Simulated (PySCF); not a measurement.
# C2H7BO: core binding energies at several levels of theory, part 2 of 3

PySCF 2.14.0. Atoms count from 0.

## Step 6: Core-electron binding energies: PBE, X2C

The job: settings as JSON, then the geometry in Å.

```
{"job": {"kind": "xps", "xc": "PBE"}, "charge": 0, "multiplicity": 1}
C     -1.884579    -0.343066     0.200239
B     -0.384019    -0.215085    -0.224104
O      0.516232     0.268587     0.653801
C      1.873910     0.446299     0.347467
H     -2.222713    -1.388674     0.102480
H     -2.518962     0.238001    -0.491266
H     -2.074014    -0.001077     1.227973
H      0.005282    -0.539148    -1.334568
H      2.489109    -0.073247     1.098152
H      2.123110     1.518641     0.384315
H      2.121153     0.056401    -0.654044
```

With the program's defaults for keys left out, this is: delta-SCF UKS PBE, pcX-2 on the ionised atom, pcseg-1 elsewhere, spin-free X2C.

What it wrote:

```text
ground state, core basis on atom 0 (C), 122 functions
  cycle   1  E = -180.26244737  |g| = 6.70e-01
  cycle   2  E = -179.95724667  |g| = 1.37e+00
  cycle   3  E = -180.35165715  |g| = 2.43e-01
  cycle   4  E = -180.36445921  |g| = 5.21e-02
  cycle   5  E = -180.36506764  |g| = 1.10e-02
  cycle   6  E = -180.36509611  |g| = 3.94e-03
  cycle   7  E = -180.36510137  |g| = 7.04e-04
  cycle   8  E = -180.36510105  |g| = 2.85e-04
  E(ground) = -180.36506863 Eh
hole in C 1s of atom 0
  cycle   1  E = -169.18975119  |g| = 1.52e+00
  cycle   2  E = -168.46057619  |g| = 1.88e+00
  cycle   3  E = -169.67146094  |g| = 4.00e-01
  cycle   4  E = -169.65614103  |g| = 4.49e-01
  cycle   5  E = -169.73659966  |g| = 4.40e-02
  cycle   6  E = -169.73736579  |g| = 1.40e-02
  cycle   7  E = -169.73744848  |g| = 4.13e-03
  cycle   8  E = -169.73745783  |g| = 6.37e-04
  cycle   9  E = -169.73745818  |g| = 2.22e-04
  E(ion) = -169.73751583 Eh   <S^2> = 0.7598   hole on atom = 1.000   binding energy = 289.190 eV
ground state, core basis on atom 1 (B), 122 functions
  cycle   1  E = -180.36237265  |g| = 5.63e-02
  cycle   2  E = -180.36235697  |g| = 1.59e-02
  cycle   3  E = -180.36231604  |g| = 2.14e-02
  cycle   4  E = -180.36241105  |g| = 6.09e-03
  cycle   5  E = -180.36241770  |g| = 4.41e-04
  E(ground) = -180.36258687 Eh
hole in B 1s of atom 1
  cycle   1  E = -172.77322355  |g| = 1.18e+00
  cycle   2  E = -171.09586681  |g| = 2.02e+00
  cycle   3  E = -173.03619353  |g| = 5.07e-01
  cycle   4  E = -173.09237613  |g| = 4.50e-01
  cycle   5  E = -173.16896220  |g| = 1.66e-01
  cycle   6  E = -173.17943501  |g| = 4.44e-02
  cycle   7  E = -173.18030977  |g| = 7.01e-03
  cycle   8  E = -173.18033762  |g| = 3.36e-03
  cycle   9  E = -173.18034511  |g| = 1.19e-03
  cycle  10  E = -173.18034703  |g| = 5.01e-04
  cycle  11  E = -173.18034794  |g| = 1.20e-04
  E(ion) = -173.18056611 Eh   <S^2> = 0.7773   hole on atom = 1.000   binding energy = 195.433 eV
ground state, core basis on atom 2 (O), 122 functions
  cycle   1  E = -180.39339258  |g| = 1.14e-01
  cycle   2  E = -180.39268183  |g| = 7.12e-02
  cycle   3  E = -180.39211613  |g| = 9.16e-02
  cycle   4  E = -180.39357858  |g| = 5.30e-03
  cycle   5  E = -180.39358724  |g| = 5.53e-04
  cycle   6  E = -180.39358696  |g| = 1.07e-04
  E(ground) = -180.39406494 Eh
hole in O 1s of atom 2
  cycle   1  E = -159.80750947  |g| = 2.25e+00
  cycle   2  E = -159.01775873  |g| = 2.48e+00
  cycle   3  E = -160.56388706  |g| = 4.35e-01
  cycle   4  E = -160.61208323  |g| = 1.75e-01
  cycle   5  E = -160.62655161  |g| = 5.98e-02
  cycle   6  E = -160.62829764  |g| = 6.87e-03
  cycle   7  E = -160.62831761  |g| = 2.51e-03
  cycle   8  E = -160.62832077  |g| = 3.91e-04
  E(ion) = -160.62882167 Eh   <S^2> = 0.7565   hole on atom = 1.000   binding energy = 537.840 eV
ground state, core basis on atom 3 (C), 122 functions
  cycle   1  E = -180.36640510  |g| = 9.42e-02
  cycle   2  E = -180.36357116  |g| = 1.39e-01
  cycle   3  E = -180.36679452  |g| = 3.97e-02
  cycle   4  E = -180.36706911  |g| = 1.08e-02
  cycle   5  E = -180.36709779  |g| = 7.17e-04
  cycle   6  E = -180.36709815  |g| = 1.89e-04
  E(ground) = -180.36712947 Eh
hole in C 1s of atom 3
  cycle   1  E = -169.10991049  |g| = 1.51e+00
  cycle   2  E = -166.93518665  |g| = 2.52e+00
  cycle   3  E = -169.35885387  |g| = 8.03e-01
  cycle   4  E = -169.55354326  |g| = 5.17e-01
  cycle   5  E = -169.64284721  |g| = 1.50e-01
  cycle   6  E = -169.65102691  |g| = 5.19e-02
  cycle   7  E = -169.65239666  |g| = 7.72e-03
  cycle   8  E = -169.65242111  |g| = 2.93e-03
  cycle   9  E = -169.65242587  |g| = 4.64e-04
  E(ion) = -169.65243192 Eh   <S^2> = 0.7622   hole on atom = 1.000   binding energy = 291.562 eV
```

It took 20 s on 1 thread of Arm Neoverse N1, shared host; peak memory 0.46 GiB.

Binding energies by hole, beside the orbital energy of the ground state; the difference holds orbital relaxation and, for a density functional, its self-interaction error:

```csv
hole,stands for,environment,ΔSCF (eV),−ε (eV),⟨S²⟩
C1s on C0,C0,methyl carbon bonded to B,289.19,268.2,0.760
B1s on B1,B1,"boron bonded to C, O, H",195.43,177.1,0.777
O1s on O2,O2,"oxygen bonded to C, B",537.84,511.2,0.757
C1s on C3,C3,methyl carbon bonded to O,291.56,270.4,0.762
```

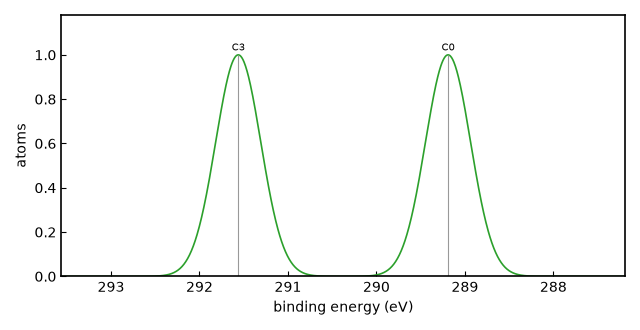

The C1s photoelectron lines, weighted by the number of atoms. Lines are broadened to a width of 0.60 eV (Gaussian).

## Step 7: Core holes by ΔSCF: HF, X2C

Settings changed since step 6:

```diff
@@ -1,2 +1,2 @@
-{"job": {"kind": "xps", "xc": "PBE"}, "charge": 0, "multiplicity": 1}
+{"job": {"kind": "xps", "xc": "HF"}, "charge": 0, "multiplicity": 1}
 C     -1.884579    -0.343066     0.200239
```

Level: delta-SCF UKS HF, pcX-2 on the ionised atom, pcseg-1 elsewhere, spin-free X2C.

What it wrote:

```text
ground state, core basis on atom 0 (C), 122 functions
  cycle   1  E = -179.39260226  |g| = 4.91e-01
  cycle   2  E = -179.44520061  |g| = 2.54e-01
  cycle   3  E = -179.45741378  |g| = 6.28e-02
  cycle   4  E = -179.45849322  |g| = 1.23e-02
  cycle   5  E = -179.45854005  |g| = 2.53e-03
  cycle   6  E = -179.45854313  |g| = 6.01e-04
  cycle   7  E = -179.45854333  |g| = 1.56e-04
  E(ground) = -179.45854333 Eh
hole in C 1s of atom 0
  cycle   1  E = -168.26449053  |g| = 1.49e+00
  cycle   2  E = -168.63860163  |g| = 7.14e-01
  cycle   3  E = -168.80297013  |g| = 9.48e-02
  cycle   4  E = -168.80655872  |g| = 2.31e-02
  cycle   5  E = -168.80699336  |g| = 1.51e-02
  cycle   6  E = -168.80735407  |g| = 7.50e-03
  cycle   7  E = -168.80749234  |g| = 1.94e-03
  cycle   8  E = -168.80749966  |g| = 6.73e-04
  cycle   9  E = -168.80750031  |g| = 2.45e-04
  E(ion) = -168.80750031 Eh   <S^2> = 0.7815   hole on atom = 1.000   binding energy = 289.830 eV
ground state, core basis on atom 1 (B), 122 functions
  cycle   1  E = -179.45698243  |g| = 2.65e-02
  cycle   2  E = -179.45708603  |g| = 4.48e-03
  cycle   3  E = -179.45709091  |g| = 1.84e-03
  cycle   4  E = -179.45709167  |g| = 4.28e-04
  E(ground) = -179.45709167 Eh
hole in B 1s of atom 1
  cycle   1  E = -171.84631678  |g| = 1.15e+00
  cycle   2  E = -172.13820482  |g| = 4.70e-01
  cycle   3  E = -172.22294940  |g| = 1.47e-01
  cycle   4  E = -172.23120409  |g| = 4.43e-02
  cycle   5  E = -172.23222022  |g| = 1.46e-02
  cycle   6  E = -172.23261731  |g| = 9.72e-03
  cycle   7  E = -172.23290482  |g| = 6.88e-03
  cycle   8  E = -172.23313492  |g| = 5.05e-03
  cycle   9  E = -172.23332348  |g| = 3.51e-03
  cycle  10  E = -172.23344690  |g| = 1.60e-03
  cycle  11  E = -172.23346842  |g| = 5.61e-04
  cycle  12  E = -172.23346970  |g| = 2.14e-04
  E(ion) = -172.23346970 Eh   <S^2> = 0.8276   hole on atom = 1.000   binding energy = 196.565 eV
ground state, core basis on atom 2 (O), 122 functions
  cycle   1  E = -179.49297164  |g| = 3.55e-02
  cycle   2  E = -179.49307898  |g| = 7.01e-03
  cycle   3  E = -179.49308599  |g| = 4.26e-03
  cycle   4  E = -179.49308888  |g| = 3.85e-04
  E(ground) = -179.49308888 Eh
hole in O 1s of atom 2
  cycle   1  E = -158.91289546  |g| = 2.21e+00
  cycle   2  E = -159.43969802  |g| = 1.16e+00
  cycle   3  E = -159.72375531  |g| = 1.03e-01
  cycle   4  E = -159.72691400  |g| = 2.07e-02
  cycle   5  E = -159.72726372  |g| = 1.04e-02
  cycle   6  E = -159.72737993  |g| = 3.50e-03
  cycle   7  E = -159.72739524  |g| = 1.04e-03
  cycle   8  E = -159.72739651  |g| = 3.22e-04
  E(ion) = -159.72739651 Eh   <S^2> = 0.7681   hole on atom = 1.000   binding energy = 537.852 eV
ground state, core basis on atom 3 (C), 122 functions
  cycle   1  E = -179.46100281  |g| = 4.43e-02
  cycle   2  E = -179.46117964  |g| = 2.68e-02
  cycle   3  E = -179.46130323  |g| = 2.75e-03
  cycle   4  E = -179.46130507  |g| = 4.47e-04
  E(ground) = -179.46130507 Eh
hole in C 1s of atom 3
  cycle   1  E = -168.17413429  |g| = 1.48e+00
  cycle   2  E = -168.52870004  |g| = 7.50e-01
  cycle   3  E = -168.70582623  |g| = 1.18e-01
  cycle   4  E = -168.71134936  |g| = 3.50e-02
  cycle   5  E = -168.71210714  |g| = 1.83e-02
  cycle   6  E = -168.71266970  |g| = 1.12e-02
  cycle   7  E = -168.71301930  |g| = 4.37e-03
  cycle   8  E = -168.71307158  |g| = 1.63e-03
  cycle   9  E = -168.71307708  |g| = 8.07e-04
  cycle  10  E = -168.71307846  |g| = 3.91e-04
  E(ion) = -168.71307846 Eh   <S^2> = 0.7949   hole on atom = 1.000   binding energy = 292.474 eV
```

It took 14 s on 1 thread of Arm Neoverse N1, shared host; peak memory 0.46 GiB.

The holes in one table. −ε is the ground-state orbital energy:

```csv
hole,stands for,environment,ΔSCF (eV),−ε (eV),⟨S²⟩
C1s on C0,C0,methyl carbon bonded to B,289.83,304.6,0.782
B1s on B1,B1,"boron bonded to C, O, H",196.56,207.1,0.828
O1s on O2,O2,"oxygen bonded to C, B",537.85,560.0,0.768
C1s on C3,C3,methyl carbon bonded to O,292.47,307.1,0.795
```

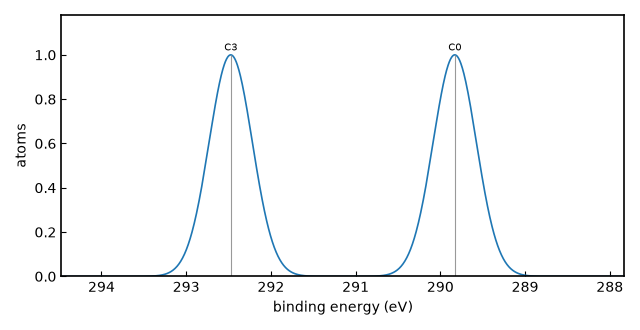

The C1s photoelectron lines, weighted by the number of atoms. Lines are broadened to a width of 0.60 eV (Gaussian).

## Step 8: Core-electron binding energies: SCAN, X2C

Settings changed since step 7:

```diff
@@ -1,2 +1,2 @@
-{"job": {"kind": "xps", "xc": "HF"}, "charge": 0, "multiplicity": 1}
+{"job": {"kind": "xps", "basis": "pcX-1"}, "charge": 0, "multiplicity": 1}
 C     -1.884579    -0.343066     0.200239
```

Level: delta-SCF UKS SCAN, pcX-1 on the ionised atom, pcseg-1 elsewhere, spin-free X2C.

What it wrote:

```text
ground state, core basis on atom 0 (C), 101 functions
  cycle   1  E = -180.41529114  |g| = 6.13e-01
  cycle   2  E = -180.25433581  |g| = 1.08e+00
  cycle   3  E = -180.49065065  |g| = 1.86e-01
  cycle   4  E = -180.49806075  |g| = 3.63e-02
  cycle   5  E = -180.49837301  |g| = 7.34e-03
  cycle   6  E = -180.49838505  |g| = 2.97e-03
  cycle   7  E = -180.49838822  |g| = 8.62e-04
  cycle   8  E = -180.49838711  |g| = 2.89e-04
  E(ground) = -180.50628532 Eh
hole in C 1s of atom 0
  cycle   1  E = -169.29339155  |g| = 1.50e+00
  cycle   2  E = -168.86670495  |g| = 1.63e+00
  cycle   3  E = -169.79560366  |g| = 3.49e-01
  cycle   4  E = -169.80533360  |g| = 3.08e-01
  cycle   5  E = -169.84254468  |g| = 3.99e-02
  cycle   6  E = -169.84315234  |g| = 1.04e-02
  cycle   7  E = -169.84320304  |g| = 3.68e-03
  cycle   8  E = -169.84321251  |g| = 1.02e-03
  cycle   9  E = -169.84321367  |g| = 4.56e-04
  E(ion) = -169.84938500 Eh   <S^2> = 0.7653   hole on atom = 1.000   binding energy = 289.989 eV
ground state, core basis on atom 1 (B), 101 functions
  cycle   1  E = -180.49690101  |g| = 3.45e-02
  cycle   2  E = -180.49675266  |g| = 3.71e-02
  cycle   3  E = -180.49712158  |g| = 6.02e-03
  cycle   4  E = -180.49712500  |g| = 4.56e-03
  cycle   5  E = -180.49712915  |g| = 4.06e-04
  E(ground) = -180.50611563 Eh
hole in B 1s of atom 1
  cycle   1  E = -172.88904477  |g| = 1.16e+00
  cycle   2  E = -171.64160098  |g| = 1.78e+00
  cycle   3  E = -173.15119965  |g| = 4.88e-01
  cycle   4  E = -173.22384984  |g| = 3.74e-01
  cycle   5  E = -173.27736833  |g| = 1.18e-01
  cycle   6  E = -173.28286620  |g| = 2.87e-02
  cycle   7  E = -173.28325244  |g| = 7.94e-03
  cycle   8  E = -173.28331066  |g| = 3.79e-03
  cycle   9  E = -173.28332572  |g| = 2.47e-03
  cycle  10  E = -173.28333395  |g| = 1.26e-03
  cycle  11  E = -173.28333736  |g| = 2.82e-04
  E(ion) = -173.29204967 Eh   <S^2> = 0.7900   hole on atom = 1.000   binding energy = 196.305 eV
ground state, core basis on atom 2 (O), 101 functions
  cycle   1  E = -180.50066363  |g| = 2.47e-02
  cycle   2  E = -180.50061423  |g| = 2.19e-02
  cycle   3  E = -180.50067059  |g| = 1.35e-02
  cycle   4  E = -180.50069953  |g| = 2.58e-03
  cycle   5  E = -180.50070141  |g| = 3.05e-04
  E(ground) = -180.50605426 Eh
hole in O 1s of atom 2
  cycle   1  E = -159.88606015  |g| = 2.22e+00
  cycle   2  E = -159.44123808  |g| = 2.17e+00
  cycle   3  E = -160.64700332  |g| = 4.02e-01
  cycle   4  E = -160.69093085  |g| = 1.08e-01
  cycle   5  E = -160.69624987  |g| = 3.79e-02
  cycle   6  E = -160.69699956  |g| = 6.54e-03
  cycle   7  E = -160.69701682  |g| = 2.12e-03
  cycle   8  E = -160.69701802  |g| = 7.64e-04
  cycle   9  E = -160.69701922  |g| = 1.72e-04
  E(ion) = -160.70330600 Eh   <S^2> = 0.7610   hole on atom = 1.000   binding energy = 538.860 eV
ground state, core basis on atom 3 (C), 101 functions
  cycle   1  E = -180.49785014  |g| = 3.79e-02
  cycle   2  E = -180.49741801  |g| = 5.67e-02
  cycle   3  E = -180.49812287  |g| = 9.41e-03
  cycle   4  E = -180.49813467  |g| = 5.17e-03
  cycle   5  E = -180.49813959  |g| = 4.15e-04
  E(ground) = -180.50551882 Eh
hole in C 1s of atom 3
  cycle   1  E = -169.20496284  |g| = 1.49e+00
  cycle   2  E = -167.71611618  |g| = 2.20e+00
  cycle   3  E = -169.57753805  |g| = 6.08e-01
  cycle   4  E = -169.68846643  |g| = 3.95e-01
  cycle   5  E = -169.74382253  |g| = 1.11e-01
  cycle   6  E = -169.74804156  |g| = 3.56e-02
  cycle   7  E = -169.74868933  |g| = 5.89e-03
  cycle   8  E = -169.74871582  |g| = 3.03e-03
  cycle   9  E = -169.74872361  |g| = 1.40e-03
  cycle  10  E = -169.74872596  |g| = 5.07e-04
  cycle  11  E = -169.74872650  |g| = 1.15e-04
  E(ion) = -169.75597419 Eh   <S^2> = 0.7726   hole on atom = 1.000   binding energy = 292.510 eV
```

Run time: 24 s. Hardware: 1 thread of Arm Neoverse N1, shared host; peak memory 0.46 GiB.

The holes in one table. −ε is the ground-state orbital energy:

```csv
hole,stands for,environment,ΔSCF (eV),−ε (eV),⟨S²⟩
C1s on C0,C0,methyl carbon bonded to B,289.99,272.5,0.765
B1s on B1,B1,"boron bonded to C, O, H",196.30,180.1,0.790
O1s on O2,O2,"oxygen bonded to C, B",538.86,516.9,0.761
C1s on C3,C3,methyl carbon bonded to O,292.51,274.9,0.773
```

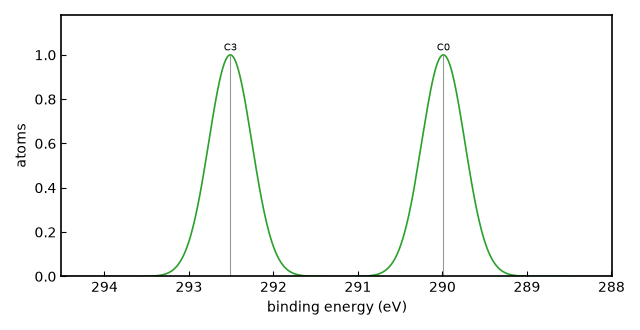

The C1s photoelectron lines, weighted by the number of atoms. Lines are broadened to a width of 0.60 eV (Gaussian).

## Step 9: Core holes by ΔSCF: SCAN, X2C

Settings changed since step 8:

```diff
@@ -1,2 +1,2 @@
-{"job": {"kind": "xps", "basis": "pcX-1"}, "charge": 0, "multiplicity": 1}
+{"job": {"kind": "xps", "basis": "def2-TZVP"}, "charge": 0, "multiplicity": 1}
 C     -1.884579    -0.343066     0.200239
```

Level: delta-SCF UKS SCAN, def2-TZVP on the ionised atom, pcseg-1 elsewhere, spin-free X2C.

What it wrote:

```text
ground state, core basis on atom 0 (C), 108 functions
  cycle   1  E = -180.42995132  |g| = 6.21e-01
  cycle   2  E = -180.26431660  |g| = 1.09e+00
  cycle   3  E = -180.50767939  |g| = 1.90e-01
  cycle   4  E = -180.51535824  |g| = 3.59e-02
  cycle   5  E = -180.51567368  |g| = 7.51e-03
  cycle   6  E = -180.51568702  |g| = 3.13e-03
  cycle   7  E = -180.51568920  |g| = 9.53e-04
  cycle   8  E = -180.51568779  |g| = 2.86e-04
  E(ground) = -180.52395894 Eh
hole in C 1s of atom 0
  cycle   1  E = -169.30883551  |g| = 1.46e+00
  cycle   2  E = -168.91214288  |g| = 1.49e+00
  cycle   3  E = -169.78197973  |g| = 3.89e-01
  cycle   4  E = -169.80630134  |g| = 3.15e-01
  cycle   5  E = -169.84541327  |g| = 3.06e-02
  cycle   6  E = -169.84579137  |g| = 1.09e-02
  cycle   7  E = -169.84584862  |g| = 3.55e-03
  cycle   8  E = -169.84585726  |g| = 1.09e-03
  cycle   9  E = -169.84585768  |g| = 4.10e-04
  E(ion) = -169.85207601 Eh   <S^2> = 0.7643   hole on atom = 1.000   binding energy = 290.397 eV
ground state, core basis on atom 1 (B), 108 functions
  cycle   1  E = -180.51325166  |g| = 3.08e-02
  cycle   2  E = -180.51315403  |g| = 3.35e-02
  cycle   3  E = -180.51341999  |g| = 9.35e-03
  cycle   4  E = -180.51343633  |g| = 3.53e-03
  cycle   5  E = -180.51343770  |g| = 5.32e-04
  cycle   6  E = -180.51343843  |g| = 1.36e-04
  E(ground) = -180.52232433 Eh
hole in B 1s of atom 1
  cycle   1  E = -172.90395236  |g| = 1.14e+00
  cycle   2  E = -171.72518034  |g| = 1.66e+00
  cycle   3  E = -173.13704677  |g| = 5.20e-01
  cycle   4  E = -173.24103668  |g| = 3.29e-01
  cycle   5  E = -173.28202328  |g| = 1.13e-01
  cycle   6  E = -173.28699055  |g| = 3.09e-02
  cycle   7  E = -173.28744690  |g| = 7.40e-03
  cycle   8  E = -173.28750448  |g| = 3.54e-03
  cycle   9  E = -173.28752511  |g| = 2.32e-03
  cycle  10  E = -173.28753298  |g| = 1.16e-03
  cycle  11  E = -173.28753540  |g| = 2.71e-04
  E(ion) = -173.29671024 Eh   <S^2> = 0.7838   hole on atom = 1.000   binding energy = 196.619 eV
ground state, core basis on atom 2 (O), 108 functions
  cycle   1  E = -180.54234360  |g| = 5.50e-02
  cycle   2  E = -180.54075063  |g| = 1.08e-01
  cycle   3  E = -180.54282196  |g| = 6.01e-03
  cycle   4  E = -180.54282922  |g| = 1.37e-03
  cycle   5  E = -180.54282996  |g| = 4.68e-04
  E(ground) = -180.54898262 Eh
hole in O 1s of atom 2
  cycle   1  E = -159.92415204  |g| = 2.14e+00
  cycle   2  E = -159.50885662  |g| = 1.96e+00
  cycle   3  E = -160.64767904  |g| = 4.61e-01
  cycle   4  E = -160.71422414  |g| = 1.05e-01
  cycle   5  E = -160.71918519  |g| = 4.09e-02
  cycle   6  E = -160.72005851  |g| = 4.55e-03
  cycle   7  E = -160.72006815  |g| = 2.12e-03
  cycle   8  E = -160.72006951  |g| = 7.21e-04
  cycle   9  E = -160.72006947  |g| = 1.81e-04
  E(ion) = -160.72689020 Eh   <S^2> = 0.7608   hole on atom = 1.000   binding energy = 539.387 eV
ground state, core basis on atom 3 (C), 108 functions
  cycle   1  E = -180.51726720  |g| = 8.15e-02
  cycle   2  E = -180.51359138  |g| = 1.61e-01
  cycle   3  E = -180.51846673  |g| = 4.02e-03
  cycle   4  E = -180.51847062  |g| = 1.72e-03
  cycle   5  E = -180.51847119  |g| = 4.29e-04
  E(ground) = -180.52619524 Eh
hole in C 1s of atom 3
  cycle   1  E = -169.22521441  |g| = 1.46e+00
  cycle   2  E = -167.78045458  |g| = 2.06e+00
  cycle   3  E = -169.56563876  |g| = 6.33e-01
  cycle   4  E = -169.69785152  |g| = 3.89e-01
  cycle   5  E = -169.75103104  |g| = 1.13e-01
  cycle   6  E = -169.75541180  |g| = 3.76e-02
  cycle   7  E = -169.75614578  |g| = 6.11e-03
  cycle   8  E = -169.75617236  |g| = 3.18e-03
  cycle   9  E = -169.75618297  |g| = 1.51e-03
  cycle  10  E = -169.75618589  |g| = 5.77e-04
  cycle  11  E = -169.75618688  |g| = 1.22e-04
  E(ion) = -169.76342194 Eh   <S^2> = 0.7715   hole on atom = 1.000   binding energy = 292.870 eV
```

It took 28 s on 1 thread of Arm Neoverse N1, shared host; peak memory 0.46 GiB.

The holes in one table. −ε is the ground-state orbital energy:

```csv
hole,stands for,environment,ΔSCF (eV),−ε (eV),⟨S²⟩
C1s on C0,C0,methyl carbon bonded to B,290.40,272.6,0.764
B1s on B1,B1,"boron bonded to C, O, H",196.62,180.1,0.784
O1s on O2,O2,"oxygen bonded to C, B",539.39,517.0,0.761
C1s on C3,C3,methyl carbon bonded to O,292.87,274.9,0.771
```

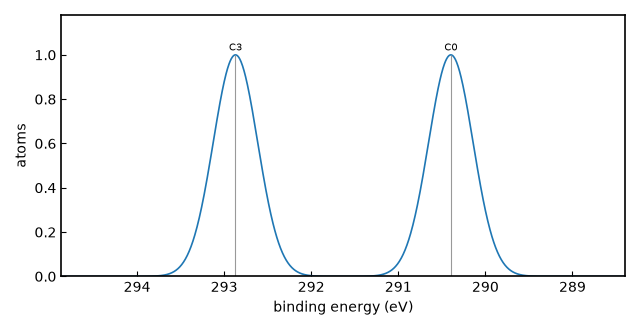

The C1s photoelectron lines, weighted by the number of atoms. Lines are broadened to a width of 0.60 eV (Gaussian).

[end of part 2 of 3]
